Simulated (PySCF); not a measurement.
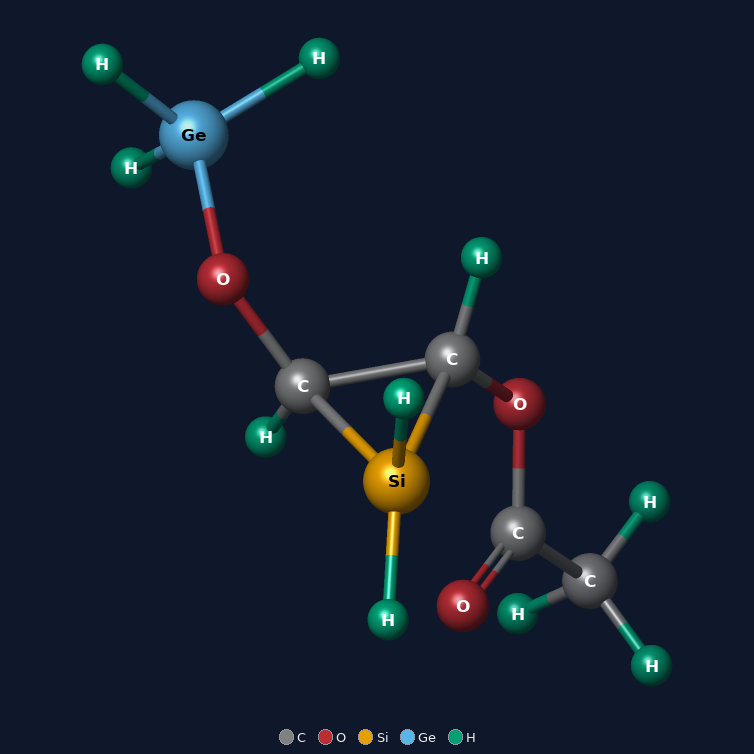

The geometry was computed by an optimisation with GFN2-xTB. No frequency run is at hand to confirm it as a minimum. Properties computed with PBE0/pcSseg-1, gas phase (PySCF 2.14.0).

What does the calculation give?

The species is C₄H₁₀GeO₃Si (`CC(=O)O[C@@H]1[SiH2][C@H]1[O][GeH3]`).
- dipole moment: 3.25 D
- HOMO energy (Kohn–Sham orbital): −6.59 eV
- LUMO energy (Kohn–Sham orbital): −0.27 eV
- HOMO–LUMO gap: 6.32 eV

The geometry is semi-empirical. Around Ge, Si such bond lengths and angles can be off by a tenth of an ångström or more and by several degrees, and values that hang on the shape move with them.

Time and hardware: the PBE0/pcSseg-1 NMR shielding run behind this (19 atoms in its input) took 1.7 min (wall time) on one thread of Arm Neoverse N1, with a peak memory of 1 GiB. The host was shared with other jobs.
